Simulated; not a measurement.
# Geometry relaxation of Zr3TiC4

Zr3TiC4 (P4/mmm, 8 atoms in the cell), set up with DFT, PBE, plane waves, PAW.

The structure was made by a generator, so it may or may not be a known phase.

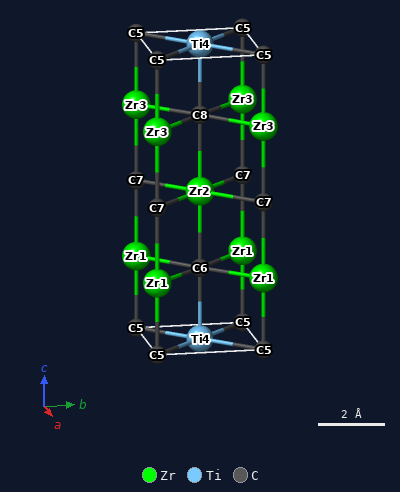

The starting structure (ball-and-stick view of the cell of the calculation, seen slightly off an axis; atoms are numbered from 1 in the order of the input). An atom can appear more than once, as a periodic image. Near neighbours in the periodic cell (some may lie outside the picture): Zr has 6 C at 2.26 to 2.42 Å; Ti has 6 C at 2.24 to 2.34 Å; C has 4 Ti at 2.34 Å and 2 Zr at 2.26 Å; C has 1 Ti at 2.24 Å and 5 Zr at 2.34 to 2.42 Å; C has 6 Zr at 2.34 to 2.40 Å.

### Input file
```yaml
crystal:
  lattice:
    - [3.312106183, 0.0, 0.0]
    - [0.0, 3.312106183, 0.0]
    - [0.0, 0.0, 9.3244002425]
  atoms:
    - { symbol: Zr, position: [0.0, 0.0, 0.2428704012] }
    - { symbol: Zr, position: [0.5, 0.5, 0.5] }
    - { symbol: Zr, position: [0.0, 0.0, 0.7571295988] }
    - { symbol: Ti, position: [0.5, 0.5, 0.0] }
    - { symbol: C, position: [0.0, 0.0, 0.0] }
    - { symbol: C, position: [0.5, 0.5, 0.2403589428] }
    - { symbol: C, position: [0.0, 0.0, 0.5] }
    - { symbol: C, position: [0.5, 0.5, 0.7596410572] }
basis:
  ecutwfc: 420
kpoints:
  mp_grid: { grid: [12, 12, 4] }
hamiltonian:
  xc: pbe
scf:
  occupations: { method: fermi_dirac, width: 0.3 }
  n_extra_bands: 0
  max_iter: 60
output:
  forces: true
  eigenvalues: true
  stress: true
relax:
  adjacent_minimum: "off"
  f_tol: 0.01
  max_steps: 30
  cell: { stress_tol: 0.1, fix: [volume] }
```

Launched with:
```bash
dft run input.yaml --threads 1 --pin off --max-ram 2560MiB --backend cpu --events-out ev --progress --plain --runs-dir out
```

### Output
```
Error: inconsistent input (scf.n_extra_bands, scf.occupations.method): n_bands = 32 leaves no empty band above the 32 bands per channel that the deck's 64 electrons occupy, and the occupations search for the Fermi level (a smearing at a finite width, or tetrahedra): a level found among occupied bands alone can fill a metal as an insulator; raise scf.n_extra_bands until at least 33 bands are solved (omitted, it auto-derives to 46) (see scf.n_extra_bands in the input reference)
```

### What the run reported

| quantity | value |
| --- | --- |
| outcome | refused by the program |
| space group (tolerance 0.01 Å) | P4/mmm (123) |
| hardware | 1 thread of Arm Neoverse V2, 24 GiB of memory available, shared host |

### What went wrong

A setting was made wrong on purpose: too few bands (`scf.n_extra_bands` and `scf.occupations`). Smearing needs empty bands above the Fermi level. The program refused the input: “inconsistent input (scf.n_extra_bands, scf.occupations.method): n_bands = 32 leaves no empty band above the 32 bands per channel that the deck's 64 electrons occupy, and the occupations search for the Fermi level (a smearing at a finite width, or tetrahedra): a level found among occupied bands alone can fill a metal as an insulator …”

Timing: the run behind this (8 atoms in its input) lasted 0.07 s of wall time on one thread of Arm Neoverse V2. The machine was shared with other jobs. The program was a development build.
